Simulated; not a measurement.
Molecular dynamics of WH6ClOF (part 1 of 3)

System: WH6ClOF.
Method: RKS PBE/def2-SVP.

It belongs to a series of runs on one base structure; here: dynamics from the highest image of the converged band. Figures and captions count atoms from 1; the log counts them from 0 in places.

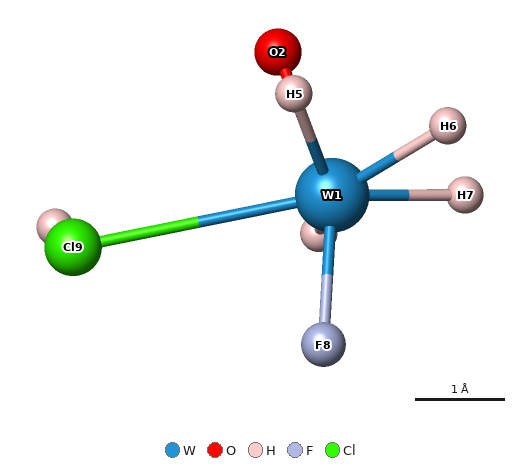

Fig. 1: The input geometry (ball-and-stick view, seen at a tilt; atoms are numbered from 1 in the order of the input). Sticks mark near contacts. Bond lengths as drawn: Cl–H 1.30 Å, Cl–W 2.97 Å, F–W 1.86 Å, H–O 0.97 Å, H–W 1.69 to 1.75 Å and O–W 1.93 Å.

**Input file**
```yaml
crystal:
  periodic: [false, false, false]
  atoms:
    - { symbol: W, position_ang: [-0.091004, 0.081144, 0.022892] }
    - { symbol: O, position_ang: [-0.552361, 0.070687, 1.902038] }
    - { symbol: H, position_ang: [-0.038335, -0.546678, 2.453935] }
    - { symbol: H, position_ang: [1.097851, -0.950712, 0.788677] }
    - { symbol: H, position_ang: [-1.304338, 1.302268, 0.262759] }
    - { symbol: H, position_ang: [-1.654482, -0.339808, -0.47208] }
    - { symbol: H, position_ang: [-0.445274, -1.560276, -0.179272] }
    - { symbol: F, position_ang: [0.80674, 0.558757, -1.53795] }
    - { symbol: Cl, position_ang: [1.713507, 2.282858, 0.873534] }
    - { symbol: H, position_ang: [2.245197, 1.61956, 1.856966] }
basis:
  gaussian: { orbitals: def2-SVP }
hamiltonian:
  xc: pbe
md:
  timestep: 0.5
  n_steps: 200
  ensemble: nve
  temperature: 100.0
  initial_velocities: maxwell_boltzmann
  seed: 9909
```

Hardware: 2 threads of Arm Neoverse V1, 24 GiB of memory available, shared host.

Run as:
```bash
dft run input.yaml --threads 2 --pin off --max-ram 3072MiB --backend cpu --events-out ev --progress --plain --runs-dir out
```

**What the program printed**
```
Engine: dft, aarch64-unknown-linux-gnu
Functional definition: PBE
  parameter kappa = 0.804
  parameter beta = 0.06672455060314922
  exchange = pbe_x(kappa = kappa, mu = beta*pi^2/3)
  correlation = pbe_c(beta = beta)
1141 factors; their error is unknown
mean field evaluation 1: about -19186.7155 eV, gradient 6.1e1 eV
mean field evaluation 2: about -19036.3890 eV, gradient 2.3e2 eV
mean field evaluation 4: about -19192.5193 eV, gradient 2.6e1 eV
mean field evaluation 8: about -19193.7911 eV, gradient 4.0e-1 eV
mean field evaluation 16: about -19193.7340 eV, gradient 1.3e-3 eV
mean field -19193.73403755 eV, -705.3567158997 hartree, gradient 1.9e-5 eV, S^2 0.000000; 0 other end points of the search recorded, 0 dependent functions left out
the calculation of the forces begins
reference -19193.73410670 eV, -705.3567184411 hartree; 27, 27 occupied and 81, 81 virtual orbitals, 1141 factors
md step     0: t =     0.00 fs  T =   100.0 K  F+E_penalty+E_count = -19193.73403755 eV  E_kin = 0.103408 eV  conserved = -19193.63062955 eV  (32 SCF iters)
these checks for a lower state are left out or cut short: starts, cluster_reference, orbital_swaps, neighbouring_geometries, increment
1141 factors; their error is unknown
mean field -19193.73147580 eV, -705.3566217573 hartree, gradient 1.8e-5 eV, S^2 0.000000; 0 other end points of the search recorded, 0 dependent functions left out
the calculation of the forces begins
reference -19193.73154494 eV, -705.3566242979 hartree; 27, 27 occupied and 81, 81 virtual orbitals, 1141 factors
md step     1: t =     0.50 fs  T =    97.6 K  F+E_penalty+E_count = -19193.73147580 eV  E_kin = 0.100906 eV  conserved = -19193.63056948 eV  (33 SCF iters)
[... from here on the SCF iterations and repeated set-up lines of each step are left out, up to the last step ...]
md step     2: t =     1.00 fs  T =    91.1 K  F+E_penalty+E_count = -19193.72463982 eV  E_kin = 0.094194 eV  conserved = -19193.63044555 eV  (33 SCF iters)
md step     3: t =     1.50 fs  T =    82.3 K  F+E_penalty+E_count = -19193.71542714 eV  E_kin = 0.085128 eV  conserved = -19193.63029868 eV  (33 SCF iters)
md step     4: t =     2.00 fs  T =    73.5 K  F+E_penalty+E_count = -19193.70612616 eV  E_kin = 0.075958 eV  conserved = -19193.63016773 eV  (33 SCF iters)
md step     5: t =     2.50 fs  T =    66.5 K  F+E_penalty+E_count = -19193.69879670 eV  E_kin = 0.068715 eV  conserved = -19193.63008126 eV  (33 SCF iters)
md step     6: t =     3.00 fs  T =    62.6 K  F+E_penalty+E_count = -19193.69481021 eV  E_kin = 0.064757 eV  conserved = -19193.63005344 eV  (34 SCF iters)
md step     7: t =     3.50 fs  T =    62.4 K  F+E_penalty+E_count = -19193.69461407 eV  E_kin = 0.064530 eV  conserved = -19193.63008434 eV  (33 SCF iters)
md step     8: t =     4.00 fs  T =    65.3 K  F+E_penalty+E_count = -19193.69772289 eV  E_kin = 0.067560 eV  conserved = -19193.63016252 eV  (34 SCF iters)
md step     9: t =     4.50 fs  T =    70.2 K  F+E_penalty+E_count = -19193.70290221 eV  E_kin = 0.072634 eV  conserved = -19193.63026833 eV  (35 SCF iters)
md step    10: t =     5.00 fs  T =    75.5 K  F+E_penalty+E_count = -19193.70848793 eV  E_kin = 0.078110 eV  conserved = -19193.63037756 eV  (35 SCF iters)
md step    11: t =     5.50 fs  T =    79.6 K  F+E_penalty+E_count = -19193.71277441 eV  E_kin = 0.082308 eV  conserved = -19193.63046624 eV  (35 SCF iters)
md step    12: t =     6.00 fs  T =    81.1 K  F+E_penalty+E_count = -19193.71440104 eV  E_kin = 0.083888 eV  conserved = -19193.63051348 eV  (35 SCF iters)
md step    13: t =     6.50 fs  T =    79.5 K  F+E_penalty+E_count = -19193.71268134 eV  E_kin = 0.082177 eV  conserved = -19193.63050479 eV  (34 SCF iters)
md step    14: t =     7.00 fs  T =    74.8 K  F+E_penalty+E_count = -19193.70781937 eV  E_kin = 0.077383 eV  conserved = -19193.63043669 eV  (34 SCF iters)
md step    15: t =     7.50 fs  T =    68.3 K  F+E_penalty+E_count = -19193.70094282 eV  E_kin = 0.070620 eV  conserved = -19193.63032278 eV  (33 SCF iters)
md step    16: t =     8.00 fs  T =    61.6 K  F+E_penalty+E_count = -19193.69386892 eV  E_kin = 0.063673 eV  conserved = -19193.63019638 eV  (33 SCF iters)
md step    17: t =     8.50 fs  T =    56.5 K  F+E_penalty+E_count = -19193.68857567 eV  E_kin = 0.058472 eV  conserved = -19193.63010339 eV  (33 SCF iters)
md step    18: t =     9.00 fs  T =    54.6 K  F+E_penalty+E_count = -19193.68650397 eV  E_kin = 0.056422 eV  conserved = -19193.63008161 eV  (33 SCF iters)
md step    19: t =     9.50 fs  T =    55.9 K  F+E_penalty+E_count = -19193.68798948 eV  E_kin = 0.057849 eV  conserved = -19193.63014011 eV  (32 SCF iters)
md step    20: t =    10.00 fs  T =    59.8 K  F+E_penalty+E_count = -19193.69212897 eV  E_kin = 0.061876 eV  conserved = -19193.63025291 eV  (33 SCF iters)
md step    21: t =    10.50 fs  T =    64.6 K  F+E_penalty+E_count = -19193.69717006 eV  E_kin = 0.066797 eV  conserved = -19193.63037354 eV  (33 SCF iters)
md step    22: t =    11.00 fs  T =    68.4 K  F+E_penalty+E_count = -19193.70121349 eV  E_kin = 0.070755 eV  conserved = -19193.63045896 eV  (33 SCF iters)
md step    23: t =    11.50 fs  T =    70.0 K  F+E_penalty+E_count = -19193.70287417 eV  E_kin = 0.072387 eV  conserved = -19193.63048720 eV  (33 SCF iters)
md step    24: t =    12.00 fs  T =    68.8 K  F+E_penalty+E_count = -19193.70163909 eV  E_kin = 0.071180 eV  conserved = -19193.63045931 eV  (33 SCF iters)
md step    25: t =    12.50 fs  T =    65.3 K  F+E_penalty+E_count = -19193.69787683 eV  E_kin = 0.067486 eV  conserved = -19193.63039087 eV  (34 SCF iters)
md step    26: t =    13.00 fs  T =    60.3 K  F+E_penalty+E_count = -19193.69261590 eV  E_kin = 0.062314 eV  conserved = -19193.63030157 eV  (34 SCF iters)
md step    27: t =    13.50 fs  T =    55.2 K  F+E_penalty+E_count = -19193.68724321 eV  E_kin = 0.057034 eV  conserved = -19193.63020909 eV  (34 SCF iters)
md step    28: t =    14.00 fs  T =    51.3 K  F+E_penalty+E_count = -19193.68321447 eV  E_kin = 0.053084 eV  conserved = -19193.63013010 eV  (34 SCF iters)
md step    29: t =    14.50 fs  T =    50.0 K  F+E_penalty+E_count = -19193.68178337 eV  E_kin = 0.051703 eV  conserved = -19193.63008035 eV  (33 SCF iters)
md step    30: t =    15.00 fs  T =    51.9 K  F+E_penalty+E_count = -19193.68373562 eV  E_kin = 0.053660 eV  conserved = -19193.63007553 eV  (34 SCF iters)
md step    31: t =    15.50 fs  T =    57.1 K  F+E_penalty+E_count = -19193.68913690 eV  E_kin = 0.059011 eV  conserved = -19193.63012617 eV  (34 SCF iters)
md step    32: t =    16.00 fs  T =    64.7 K  F+E_penalty+E_count = -19193.69717511 eV  E_kin = 0.066945 eV  conserved = -19193.63022983 eV  (33 SCF iters)
md step    33: t =    16.50 fs  T =    73.3 K  F+E_penalty+E_count = -19193.70621051 eV  E_kin = 0.075844 eV  conserved = -19193.63036667 eV  (33 SCF iters)
md step    34: t =    17.00 fs  T =    80.8 K  F+E_penalty+E_count = -19193.71410258 eV  E_kin = 0.083602 eV  conserved = -19193.63050064 eV  (34 SCF iters)
md step    35: t =    17.50 fs  T =    85.3 K  F+E_penalty+E_count = -19193.71878023 eV  E_kin = 0.088191 eV  conserved = -19193.63058933 eV  (34 SCF iters)
md step    36: t =    18.00 fs  T =    85.4 K  F+E_penalty+E_count = -19193.71890414 eV  E_kin = 0.088306 eV  conserved = -19193.63059784 eV  (34 SCF iters)
md step    37: t =    18.50 fs  T =    81.1 K  F+E_penalty+E_count = -19193.71440294 eV  E_kin = 0.083890 eV  conserved = -19193.63051281 eV  (34 SCF iters)
md step    38: t =    19.00 fs  T =    73.8 K  F+E_penalty+E_count = -19193.70666250 eV  E_kin = 0.076310 eV  conserved = -19193.63035277 eV  (34 SCF iters)
md step    39: t =    19.50 fs  T =    65.8 K  F+E_penalty+E_count = -19193.69821621 eV  E_kin = 0.068048 eV  conserved = -19193.63016830 eV  (33 SCF iters)
md step    40: t =    20.00 fs  T =    59.9 K  F+E_penalty+E_count = -19193.69194701 eV  E_kin = 0.061920 eV  conserved = -19193.63002725 eV  (33 SCF iters)
md step    41: t =    20.50 fs  T =    58.1 K  F+E_penalty+E_count = -19193.69004210 eV  E_kin = 0.060056 eV  conserved = -19193.62998623 eV  (34 SCF iters)
md step    42: t =    21.00 fs  T =    61.0 K  F+E_penalty+E_count = -19193.69313474 eV  E_kin = 0.063073 eV  conserved = -19193.63006192 eV  (33 SCF iters)
md step    43: t =    21.50 fs  T =    67.5 K  F+E_penalty+E_count = -19193.70005451 eV  E_kin = 0.069833 eV  conserved = -19193.63022160 eV  (34 SCF iters)
md step    44: t =    22.00 fs  T =    75.4 K  F+E_penalty+E_count = -19193.70832535 eV  E_kin = 0.077925 eV  conserved = -19193.63040000 eV  (33 SCF iters)
md step    45: t =    22.50 fs  T =    81.8 K  F+E_penalty+E_count = -19193.71516194 eV  E_kin = 0.084631 eV  conserved = -19193.63053072 eV  (34 SCF iters)
md step    46: t =    23.00 fs  T =    85.0 K  F+E_penalty+E_count = -19193.71848513 eV  E_kin = 0.087909 eV  conserved = -19193.63057607 eV  (34 SCF iters)
md step    47: t =    23.50 fs  T =    84.1 K  F+E_penalty+E_count = -19193.71752387 eV  E_kin = 0.086988 eV  conserved = -19193.63053551 eV  (34 SCF iters)
md step    48: t =    24.00 fs  T =    79.7 K  F+E_penalty+E_count = -19193.71284520 eV  E_kin = 0.082407 eV  conserved = -19193.63043797 eV  (34 SCF iters)
md step    49: t =    24.50 fs  T =    73.1 K  F+E_penalty+E_count = -19193.70592590 eV  E_kin = 0.075603 eV  conserved = -19193.63032321 eV  (34 SCF iters)
md step    50: t =    25.00 fs  T =    66.1 K  F+E_penalty+E_count = -19193.69854260 eV  E_kin = 0.068318 eV  conserved = -19193.63022449 eV  (34 SCF iters)
md step    51: t =    25.50 fs  T =    60.0 K  F+E_penalty+E_count = -19193.69225029 eV  E_kin = 0.062091 eV  conserved = -19193.63015918 eV  (34 SCF iters)
md step    52: t =    26.00 fs  T =    56.1 K  F+E_penalty+E_count = -19193.68809617 eV  E_kin = 0.057966 eV  conserved = -19193.63012971 eV  (34 SCF iters)
md step    53: t =    26.50 fs  T =    54.6 K  F+E_penalty+E_count = -19193.68655989 eV  E_kin = 0.056428 eV  conserved = -19193.63013166 eV  (33 SCF iters)
md step    54: t =    27.00 fs  T =    55.6 K  F+E_penalty+E_count = -19193.68761215 eV  E_kin = 0.057452 eV  conserved = -19193.63016026 eV  (33 SCF iters)
md step    55: t =    27.50 fs  T =    58.6 K  F+E_penalty+E_count = -19193.69078867 eV  E_kin = 0.060576 eV  conserved = -19193.63021280 eV  (33 SCF iters)
md step    56: t =    28.00 fs  T =    62.8 K  F+E_penalty+E_count = -19193.69524334 eV  E_kin = 0.064957 eV  conserved = -19193.63028590 eV  (33 SCF iters)
md step    57: t =    28.50 fs  T =    67.2 K  F+E_penalty+E_count = -19193.69981991 eV  E_kin = 0.069450 eV  conserved = -19193.63036944 eV  (33 SCF iters)
md step    58: t =    29.00 fs  T =    70.4 K  F+E_penalty+E_count = -19193.70321793 eV  E_kin = 0.072773 eV  conserved = -19193.63044493 eV  (33 SCF iters)
md step    59: t =    29.50 fs  T =    71.4 K  F+E_penalty+E_count = -19193.70429019 eV  E_kin = 0.073803 eV  conserved = -19193.63048676 eV  (33 SCF iters)
md step    60: t =    30.00 fs  T =    69.6 K  F+E_penalty+E_count = -19193.70243587 eV  E_kin = 0.071964 eV  conserved = -19193.63047143 eV  (34 SCF iters)
md step    61: t =    30.50 fs  T =    65.3 K  F+E_penalty+E_count = -19193.69794876 eV  E_kin = 0.067558 eV  conserved = -19193.63039092 eV  (34 SCF iters)
md step    62: t =    31.00 fs  T =    59.8 K  F+E_penalty+E_count = -19193.69212044 eV  E_kin = 0.061857 eV  conserved = -19193.63026369 eV  (34 SCF iters)
md step    63: t =    31.50 fs  T =    54.9 K  F+E_penalty+E_count = -19193.68694117 eV  E_kin = 0.056807 eV  conserved = -19193.63013401 eV  (33 SCF iters)
md step    64: t =    32.00 fs  T =    52.6 K  F+E_penalty+E_count = -19193.68441787 eV  E_kin = 0.054363 eV  conserved = -19193.63005523 eV  (33 SCF iters)
md step    65: t =    32.50 fs  T =    53.9 K  F+E_penalty+E_count = -19193.68576441 eV  E_kin = 0.055701 eV  conserved = -19193.63006368 eV  (33 SCF iters)
md step    66: t =    33.00 fs  T =    58.7 K  F+E_penalty+E_count = -19193.69085106 eV  E_kin = 0.060692 eV  conserved = -19193.63015939 eV  (33 SCF iters)
md step    67: t =    33.50 fs  T =    65.7 K  F+E_penalty+E_count = -19193.69820001 eV  E_kin = 0.067894 eV  conserved = -19193.63030612 eV  (33 SCF iters)
md step    68: t =    34.00 fs  T =    72.6 K  F+E_penalty+E_count = -19193.70553006 eV  E_kin = 0.075080 eV  conserved = -19193.63044978 eV  (33 SCF iters)
md step    69: t =    34.50 fs  T =    77.4 K  F+E_penalty+E_count = -19193.71058326 eV  E_kin = 0.080041 eV  conserved = -19193.63054208 eV  (33 SCF iters)
md step    70: t =    35.00 fs  T =    78.6 K  F+E_penalty+E_count = -19193.71187714 eV  E_kin = 0.081320 eV  conserved = -19193.63055756 eV  (33 SCF iters)
md step    71: t =    35.50 fs  T =    76.0 K  F+E_penalty+E_count = -19193.70912099 eV  E_kin = 0.078624 eV  conserved = -19193.63049704 eV  (33 SCF iters)
md step    72: t =    36.00 fs  T =    70.4 K  F+E_penalty+E_count = -19193.70322000 eV  E_kin = 0.072837 eV  conserved = -19193.63038317 eV  (33 SCF iters)
md step    73: t =    36.50 fs  T =    63.5 K  F+E_penalty+E_count = -19193.69593712 eV  E_kin = 0.065688 eV  conserved = -19193.63024938 eV  (33 SCF iters)
md step    74: t =    37.00 fs  T =    57.3 K  F+E_penalty+E_count = -19193.68936954 eV  E_kin = 0.059239 eV  conserved = -19193.63013048 eV  (34 SCF iters)
md step    75: t =    37.50 fs  T =    53.5 K  F+E_penalty+E_count = -19193.68539789 eV  E_kin = 0.055344 eV  conserved = -19193.63005407 eV  (33 SCF iters)
md step    76: t =    38.00 fs  T =    53.4 K  F+E_penalty+E_count = -19193.68523749 eV  E_kin = 0.055201 eV  conserved = -19193.63003652 eV  (33 SCF iters)
md step    77: t =    38.50 fs  T =    57.1 K  F+E_penalty+E_count = -19193.68916784 eV  E_kin = 0.059086 eV  conserved = -19193.63008153 eV  (33 SCF iters)
md step    78: t =    39.00 fs  T =    64.1 K  F+E_penalty+E_count = -19193.69647417 eV  E_kin = 0.066295 eV  conserved = -19193.63017925 eV  (33 SCF iters)
md step    79: t =    39.50 fs  T =    72.8 K  F+E_penalty+E_count = -19193.70560636 eV  E_kin = 0.075298 eV  conserved = -19193.63030834 eV  (33 SCF iters)
md step    80: t =    40.00 fs  T =    81.3 K  F+E_penalty+E_count = -19193.71452730 eV  E_kin = 0.084089 eV  conserved = -19193.63043877 eV  (34 SCF iters)
md step    81: t =    40.50 fs  T =    87.7 K  F+E_penalty+E_count = -19193.72119557 eV  E_kin = 0.090659 eV  conserved = -19193.63053702 eV  (34 SCF iters)
md step    82: t =    41.00 fs  T =    90.4 K  F+E_penalty+E_count = -19193.72409150 eV  E_kin = 0.093516 eV  conserved = -19193.63057514 eV  (34 SCF iters)
md step    83: t =    41.50 fs  T =    89.1 K  F+E_penalty+E_count = -19193.72265737 eV  E_kin = 0.092119 eV  conserved = -19193.63053804 eV  (33 SCF iters)
md step    84: t =    42.00 fs  T =    84.2 K  F+E_penalty+E_count = -19193.71751838 eV  E_kin = 0.087087 eV  conserved = -19193.63043127 eV  (33 SCF iters)
md step    85: t =    42.50 fs  T =    77.4 K  F+E_penalty+E_count = -19193.71037234 eV  E_kin = 0.080088 eV  conserved = -19193.63028470 eV  (33 SCF iters)
md step    86: t =    43.00 fs  T =    70.9 K  F+E_penalty+E_count = -19193.70351295 eV  E_kin = 0.073367 eV  conserved = -19193.63014591 eV  (33 SCF iters)
md step    87: t =    43.50 fs  T =    66.8 K  F+E_penalty+E_count = -19193.69909077 eV  E_kin = 0.069026 eV  conserved = -19193.63006434 eV  (33 SCF iters)
md step    88: t =    44.00 fs  T =    66.0 K  F+E_penalty+E_count = -19193.69836120 eV  E_kin = 0.068292 eV  conserved = -19193.63006964 eV  (33 SCF iters)
md step    89: t =    44.50 fs  T =    68.7 K  F+E_penalty+E_count = -19193.70124198 eV  E_kin = 0.071086 eV  conserved = -19193.63015645 eV  (33 SCF iters)
md step    90: t =    45.00 fs  T =    73.6 K  F+E_penalty+E_count = -19193.70639832 eV  E_kin = 0.076111 eV  conserved = -19193.63028693 eV  (33 SCF iters)
md step    91: t =    45.50 fs  T =    78.7 K  F+E_penalty+E_count = -19193.71181463 eV  E_kin = 0.081404 eV  conserved = -19193.63041051 eV  (33 SCF iters)
md step    92: t =    46.00 fs  T =    82.3 K  F+E_penalty+E_count = -19193.71556204 eV  E_kin = 0.085074 eV  conserved = -19193.63048763 eV  (33 SCF iters)
md step    93: t =    46.50 fs  T =    83.1 K  F+E_penalty+E_count = -19193.71640894 eV  E_kin = 0.085906 eV  conserved = -19193.63050326 eV  (33 SCF iters)
md step    94: t =    47.00 fs  T =    80.8 K  F+E_penalty+E_count = -19193.71406777 eV  E_kin = 0.083602 eV  conserved = -19193.63046552 eV  (33 SCF iters)
md step    95: t =    47.50 fs  T =    76.1 K  F+E_penalty+E_count = -19193.70908942 eV  E_kin = 0.078695 eV  conserved = -19193.63039490 eV  (33 SCF iters)
md step    96: t =    48.00 fs  T =    69.9 K  F+E_penalty+E_count = -19193.70255987 eV  E_kin = 0.072247 eV  conserved = -19193.63031269 eV  (33 SCF iters)
md step    97: t =    48.50 fs  T =    63.4 K  F+E_penalty+E_count = -19193.69577183 eV  E_kin = 0.065538 eV  conserved = -19193.63023426 eV  (33 SCF iters)
md step    98: t =    49.00 fs  T =    57.8 K  F+E_penalty+E_count = -19193.68997435 eV  E_kin = 0.059805 eV  conserved = -19193.63016932 eV  (33 SCF iters)
md step    99: t =    49.50 fs  T =    54.2 K  F+E_penalty+E_count = -19193.68620929 eV  E_kin = 0.056084 eV  conserved = -19193.63012487 eV  (32 SCF iters)
md step   100: t =    50.00 fs  T =    53.3 K  F+E_penalty+E_count = -19193.68518662 eV  E_kin = 0.055077 eV  conserved = -19193.63010923 eV  (33 SCF iters)
md step   101: t =    50.50 fs  T =    55.1 K  F+E_penalty+E_count = -19193.68714556 eV  E_kin = 0.057014 eV  conserved = -19193.63013184 eV  (33 SCF iters)
md step   102: t =    51.00 fs  T =    59.5 K  F+E_penalty+E_count = -19193.69170736 eV  E_kin = 0.061509 eV  conserved = -19193.63019851 eV  (33 SCF iters)
md step   103: t =    51.50 fs  T =    65.3 K  F+E_penalty+E_count = -19193.69779977 eV  E_kin = 0.067497 eV  conserved = -19193.63030302 eV  (33 SCF iters)
md step   104: t =    52.00 fs  T =    70.9 K  F+E_penalty+E_count = -19193.70377413 eV  E_kin = 0.073353 eV  conserved = -19193.63042128 eV  (33 SCF iters)
md step   105: t =    52.50 fs  T =    74.7 K  F+E_penalty+E_count = -19193.70778911 eV  E_kin = 0.077274 eV  conserved = -19193.63051559 eV  (33 SCF iters)
md step   106: t =    53.00 fs  T =    75.3 K  F+E_penalty+E_count = -19193.70840260 eV  E_kin = 0.077856 eV  conserved = -19193.63054625 eV  (34 SCF iters)
```

The PBE/def2-SVP dynamics run behind this (10 atoms in its input) needed 8.1 min (wall time) on 2 threads of Arm Neoverse V1. The machine was shared with other jobs. The program was a development build.
